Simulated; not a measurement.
# Run report: LiYb₃Pb₃, single-point calculation (part 1 of 2)

System: LiYb₃Pb₃ (slab, 7 atoms in the cell).
Method: DFT PBE, scalar-relativistic, plane waves, PAW, no spin polarisation.

It belongs to a series of runs on one base structure; here: Li lifted by +3.00 A from its best place. Figures and captions count atoms from 1; the log counts them from 0 in places.

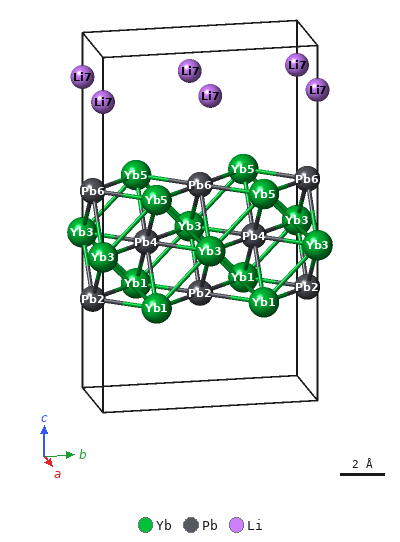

Figure 1. The input geometry (ball-and-stick view of the 1 × 2 repeat of the cell, with the vacuum cut short, seen slightly off an axis; atoms are numbered from 1 in the order of the input). An atom can appear more than once, as a periodic image.

## Input file
```yaml
crystal:
  lattice:
    - [4.5298557043, 0.0, 0.0]
    - [0.0, 5.0891014397, 0.0]
    - [0.0, 0.0, 24.0891014397]
  atoms:
    - { symbol: Yb, position: [0.0, 0.5, 0.3528566651] }
    - { symbol: Pb, position: [0.5, 0.0, 0.3528566651] }
    - { symbol: Yb, position: [0.0, 0.0, 0.4607370092] }
    - { symbol: Pb, position: [0.5, 0.5, 0.4607361999] }
    - { symbol: Yb, position: [0.0, 0.5, 0.5688507863] }
    - { symbol: Pb, position: [0.5, 0.0, 0.5683826602] }
    - { symbol: Li, position: [0.0, 1.0, 0.7706017736] }
basis:
  ecutwfc: 420
kpoints:
  mp_grid: { grid: [7, 6, 1] }
hamiltonian:
  xc: pbe
scf:
  occupations: { method: gaussian, width: 0.1 }
output:
  forces: true
  eigenvalues: true
  write_density: true
  write_potential: true
  elf: true
  volumetric_format: npy
efield:
  axis: 3
  dipole_correction: true
  ramp_width: 0.04
```

Launch command:
```bash
dft run input.yaml --threads 4 --pin off --max-ram 10240MiB --backend cpu --events-out ev --progress --plain --runs-dir out
```

## The program's output
```
Engine: dft, aarch64-unknown-linux-gnu
Pseudopotentials: kind: paw
Pseudopotential: Yb, paw, valence charge 24, recommended cutoff 420 eV (normal), Yb.paw
Pseudopotential: Pb, paw, valence charge 14, recommended cutoff 420 eV (normal), Pb.paw
Pseudopotential: Li, paw, valence charge 3, recommended cutoff 420 eV (normal), Li.paw
Functional definition: PBE
  parameter kappa = 0.804
  parameter beta = 0.06672455060314922
  exchange = pbe_x(kappa = kappa, mu = beta*pi^2/3)
  correlation = pbe_c(beta = beta)
Crystal: 7 atoms, lattice volume = 555.324 Å³
Basis set: ecut = 420 eV, 10939 PW (Γ), exchange–correlation on 64×72×324 points (8 copies of the dense FFT grid, shifted against one another)
Bands: 71, of which v1, the nominal top of the filled ones, is band 59 counted from 1 (58 counted from 0)
Symmetry: 4 space group operations
Space group: Pmm2 (ITA 25), of the structure as read, at distance tolerance 8.2e-5 Å
k-points: 16 of 42
Non-local potential: Yb, projectors of the file, l = 0: 3, l = 1: 2, l = 2: 2, l = 3: 3
Non-local potential: Pb, projectors of the file, l = 0: 2, l = 1: 2, l = 2: 2, l = 3: 2
Non-local potential: Li, projectors of the file, l = 0: 3, l = 1: 2, l = 2: 1
PAW form: soft (Blöchl's): semilocal exchange-correlation on the pseudo side does not see the compensation charge
PAW one-centre angular grid: Yb, 590 points (default); XC on 64 Gauss nodes
PAW one-centre angular grid: Pb, 590 points (default); XC on 64 Gauss nodes
PAW one-centre angular grid: Li, 110 points (default); XC on 64 Gauss nodes
Initial density: superposition of atomic densities (neutral atoms: chi_scale 0, normalization atom), corrected by the library's trained network
Initial wavefunctions: pseudopotential atomic-orbital guess
Functional: x = pbe(κ = 0.804, μ = 0.2195149727645171), c = pbe(β = 0.06672455060314922)
SCF iter   1: F=—  HF=-77309.108397 eV  |F-HF|=—  |Δ(HF+E_count)|=         —  Δρ=6.00e-3  dr2=4.51e-1  ethr=1.77e-3  p=0.082 e·Å  D=2.66e-2 V/Å  ΔV_dip=-0.64 eV  dr2_dipole=1.22e-1  V_vac-E_F(+/−)=2.96/3.60 eV  ⟨swp⟩=10.7  Hψ=5353  notcnv=0
efield: sawtooth ramp at fractional position 0.0417 (placed from the atoms, in the widest stretch of the axis that holds none; the zero of the levels goes with the place), width 0.0400; the density the first Hamiltonian is built on has a dipole p = 0.082 e·Å; the dipole correction subtracts the counter field D = 2.66e-2 V/Å, which shifts the + side's vacuum level by -0.64 eV against the − side's; the planar-averaged density in the ramp window peaks in size at 1.3e-5 e/Å³
preconditioner: auto → LDOS  [metal: Δε(μ)=0.052 eV  Ē_g=11.227 eV  σ=0.100 eV  W_gap=0.28  n_scr=96 (ndim 8)  ℏωp=16.5 eV  f_vac=0.548  D(μ)=8.40/eV (n_scr^D=44)  β→1.0]
SCF iter   2: F=—  HF=-77309.111075 eV  |F-HF|=—  |Δ(HF+E_count)|=   2.68e-3  Δρ=1.02e-2  dr2=5.13e-1  ethr=3.86e-4  p=0.065 e·Å  D=2.12e-2 V/Å  ΔV_dip=-0.51 eV  dr2_dipole=2.59e-2  V_vac-E_F(+/−)=2.91/3.42 eV  ⟨swp⟩=2.4  Hψ=1782  notcnv=0  defer=78
SCF iter   3: F=—  HF=-77309.071982 eV  |F-HF|=—  |Δ(HF+E_count)|=   3.91e-2  Δρ=9.16e-4  dr2=1.85e-2  ethr=3.86e-4  p=0.066 e·Å  D=2.16e-2 V/Å  ΔV_dip=-0.52 eV  dr2_dipole=2.43e-3  V_vac-E_F(+/−)=2.98/3.50 eV  ⟨swp⟩=2.1  Hψ=1333  notcnv=0  defer=78
SCF iter   4: F=—  HF=-77309.072128 eV  |F-HF|=—  |Δ(HF+E_count)|=   1.47e-4  Δρ=4.47e-4  dr2=2.57e-3  ethr=1.58e-5  p=0.059 e·Å  D=1.93e-2 V/Å  ΔV_dip=-0.47 eV  dr2_dipole=1.27e-4  V_vac-E_F(+/−)=3.01/3.47 eV  ⟨swp⟩=2.0  Hψ=2110  notcnv=0  defer=51
SCF iter   5: F=—  HF=-77309.072935 eV  |F-HF|=—  |Δ(HF+E_count)|=   8.07e-4  Δρ=9.54e-4  dr2=5.69e-3  ethr=2.20e-6  p=0.054 e·Å  D=1.77e-2 V/Å  ΔV_dip=-0.43 eV  dr2_dipole=1.91e-4  V_vac-E_F(+/−)=3.03/3.46 eV  ⟨swp⟩=2.0  Hψ=1936  notcnv=0  defer=51  recentre
SCF iter   6: F=—  HF=-77309.072730 eV  |F-HF|=—  |Δ(HF+E_count)|=   2.06e-4  Δρ=3.55e-4  dr2=8.35e-4  ethr=2.20e-6  p=0.053 e·Å  D=1.73e-2 V/Å  ΔV_dip=-0.42 eV  dr2_dipole=8.52e-6  V_vac-E_F(+/−)=3.04/3.45 eV  ⟨swp⟩=2.0  Hψ=1377  notcnv=0  defer=51
SCF iter   7: F=—  HF=-77309.072795 eV  |F-HF|=—  |Δ(HF+E_count)|=   6.55e-5  Δρ=3.60e-4  dr2=8.27e-4  ethr=7.14e-7  p=0.052 e·Å  D=1.68e-2 V/Å  ΔV_dip=-0.41 eV  dr2_dipole=4.73e-5  V_vac-E_F(+/−)=3.05/3.45 eV  ⟨swp⟩=1.6  Hψ=1140  notcnv=0  defer=51
SCF iter   8: F=—  HF=-77309.072780 eV  |F-HF|=—  |Δ(HF+E_count)|=   1.55e-5  Δρ=2.28e-4  dr2=3.72e-4  ethr=7.07e-7  p=0.051 e·Å  D=1.66e-2 V/Å  ΔV_dip=-0.40 eV  dr2_dipole=2.66e-5  V_vac-E_F(+/−)=3.06/3.46 eV  ⟨swp⟩=1.3  Hψ=1063  notcnv=0  defer=51
SCF iter   9: F=—  HF=-77309.072768 eV  |F-HF|=—  |Δ(HF+E_count)|=   1.17e-5  Δρ=1.06e-4  dr2=8.08e-5  ethr=3.18e-7  p=0.051 e·Å  D=1.66e-2 V/Å  ΔV_dip=-0.40 eV  dr2_dipole=9.00e-6  V_vac-E_F(+/−)=3.06/3.46 eV  ⟨swp⟩=1.5  Hψ=1078  notcnv=0  defer=51
SCF iter  10: F=—  HF=-77309.072916 eV  |F-HF|=—  |Δ(HF+E_count)|=   1.48e-4  Δρ=6.68e-5  dr2=3.49e-5  ethr=6.91e-8  p=0.051 e·Å  D=1.66e-2 V/Å  ΔV_dip=-0.40 eV  dr2_dipole=3.29e-6  V_vac-E_F(+/−)=3.06/3.46 eV  ⟨swp⟩=2.0  Hψ=1832  notcnv=0  defer=51
SCF iter  11: F=—  HF=-77309.072916 eV  |F-HF|=—  |Δ(HF+E_count)|=   1.95e-7  Δρ=5.08e-5  dr2=1.69e-5  ethr=2.98e-8  p=0.051 e·Å  D=1.65e-2 V/Å  ΔV_dip=-0.40 eV  dr2_dipole=1.72e-7  V_vac-E_F(+/−)=3.06/3.46 eV  ⟨swp⟩=1.2  Hψ=1063  notcnv=0  defer=51
SCF iter  12: F=—  HF=-77309.072916 eV  |F-HF|=—  |Δ(HF+E_count)|=   5.70e-7  Δρ=1.30e-5  dr2=1.81e-6  ethr=1.45e-8  p=0.051 e·Å  D=1.65e-2 V/Å  ΔV_dip=-0.40 eV  dr2_dipole=1.56e-7  V_vac-E_F(+/−)=3.06/3.46 eV  ⟨swp⟩=1.2  Hψ=1109  notcnv=0  defer=51
SCF iter  13: F=—  HF=-77309.072916 eV  |F-HF|=—  |Δ(HF+E_count)|=   1.51e-7  Δρ=1.04e-5  dr2=9.04e-7  ethr=1.55e-9  p=0.051 e·Å  D=1.65e-2 V/Å  ΔV_dip=-0.40 eV  dr2_dipole=2.01e-9  V_vac-E_F(+/−)=3.06/3.46 eV  ⟨swp⟩=1.6  Hψ=1271  notcnv=0  defer=51
SCF iter  14: F=—  HF=-77309.072916 eV  |F-HF|=—  |Δ(HF+E_count)|=   4.33e-7  Δρ=3.17e-5  dr2=6.60e-6  ethr=7.72e-10  p=0.051 e·Å  D=1.65e-2 V/Å  ΔV_dip=-0.40 eV  dr2_dipole=7.93e-8  V_vac-E_F(+/−)=3.06/3.46 eV  ⟨swp⟩=2.2  Hψ=1603  notcnv=0  defer=51  recentre
SCF iter  15: F=—  HF=-77309.072916 eV  |F-HF|=—  |Δ(HF+E_count)|=   2.86e-7  Δρ=1.30e-5  dr2=1.27e-6  ethr=7.72e-10  p=0.051 e·Å  D=1.65e-2 V/Å  ΔV_dip=-0.40 eV  dr2_dipole=1.43e-8  V_vac-E_F(+/−)=3.06/3.46 eV  ⟨swp⟩=2.0  Hψ=1301  notcnv=0  defer=51
SCF iter  16: F=-77309.072916 eV  HF=-77309.072916 eV  |F-HF|=8.86e-8  |Δ(HF+E_count)|=   7.34e-8  Δρ=2.43e-6  dr2=7.33e-8  ethr=8.55e-11  p=0.051 e·Å  D=1.65e-2 V/Å  ΔV_dip=-0.40 eV  dr2_dipole=9.67e-9  V_vac-E_F(+/−)=3.06/3.46 eV  ⟨swp⟩=19.9  Hψ=11932  notcnv=0
SCF 1 converged in 16 iterations: F = -77309.072916 eV  dr2 = 7.33e-8
  greatest PAW one-centre occupation: 1.000 electrons in one spin orbital (limit 2), on the Li atom at site 6 (counted from 0), in its partial waves of l = 0
```

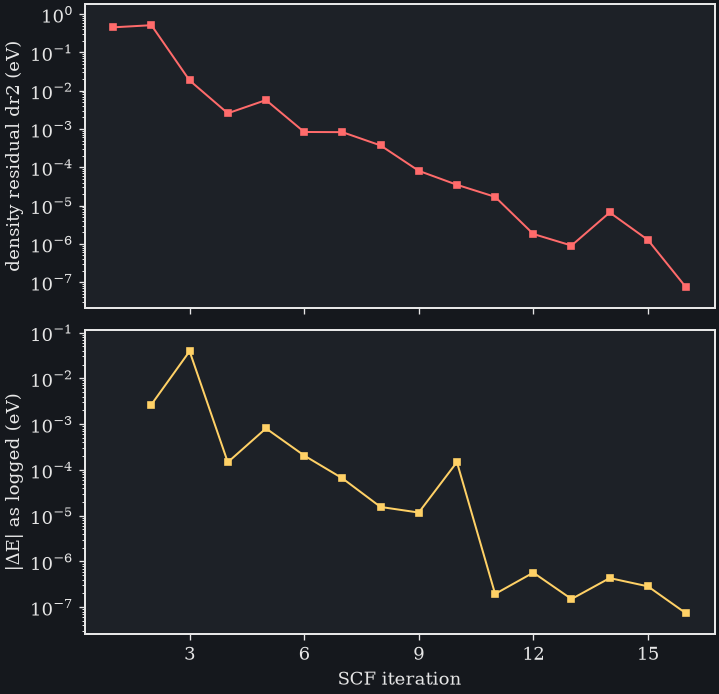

Figure 2. Convergence of the self-consistent field: density residual dr2 and size of the energy change against the SCF iteration. The residual falls unevenly and jumps up by a factor of two or more 2 times on the way down.

```
WARN: The output density's exchange-correlation potential varies sharply where the density is thin. Do not read a vacuum level from v_tot or v_xc, or from such a field of the output density. On a cell that repeats whose density bears no net charge and no dipole along the vacuum's axis use v_es (v_loc + v_h of the components); under efield.dipole_correction with no amplitude use v_es + v_field, which holds any external_charges[].barrier, or the levels of the report's work_function block, which leave it out; under a non-zero efield.amplitude the vacuum is tilted and has no level; on a cell that repeats and bears such a dipole with no correction it is tilted too, and efield.dipole_correction with no amplitude gives each side of its ramp a level where efield: is served; in a cell that repeats whose density bears a net charge (total_charge, or a fill off its count) it is curved and has none; of a slab under crystal.periodic whose density bears no net charge use v_es, which has a level on each side, short of where the two are joined; of another it falls or rises all the way out and has none; of a slab beside external_charges read slab_vacuum_level instead, which it has where they leave it neutral. The grid or the basis barely resolves most such structure, and the values can differ between equally converged runs; as a rule a tighter scf.convergence.dr2_threshold does not remove it. Where the density itself ripples (under the LDA too) a higher basis.ecutwfc lessens it. The files hold the spikes' plane waves up to the density's cutoff. Files: v_tot_of_output_density and the like, and their columns of v_z.tsv (output.write_potential); v_xc_of_output_density and the like, and their columns of v_comp_z.tsv (output.write_potential_components). Measured: with its Gaussian average of σ = 0.25 Å subtracted twice, the exchange-correlation potential is over 0.1 eV at 6900 of the grid points where the equally averaged density (valence and model cores) is under 1e-3 e/Å³, and 0.976 eV at the most among them, at an averaged density of 1.0e-6 e/Å³. The input density's (outcome.potential() and, of a run that writes arrays, v_tot and v_xc) is over 0.1 eV, so measured, at 1782 points of its own thin density, 0.629 eV at the most. See output.write_potential in the manual, Limitations
SCF converged after 16 iterations
Free energy (F): -77309.072916 eV
Harris-Foulkes:  -77309.072916 eV  (|F-HF|=8.86e-8)
Internal energy: -77309.027479 eV  (E = F + TS)
E sigma→0 (E₀):  -77309.050198 eV
Entropy (-TS):   -0.045436 eV (-6.491 meV/atom)
Fermi energy:    1.966695 eV
Dipole field:    D = 0.016565 V/Å  (p = 0.050838 e·Å, saw-weighted, corrected)
Work function:   Φ+ = 3.0610 eV   Φ− = 3.4601 eV
Levels:          The Fermi level and band energies are counted from a zero that moves with the ramp; work functions are not
```

The PBE single point behind this (7 atoms in its input) took 34 s of wall time on 4 threads of Arm Neoverse V1, with a peak memory of 1.4 GiB. The host was shared with other jobs. The program was a development build.
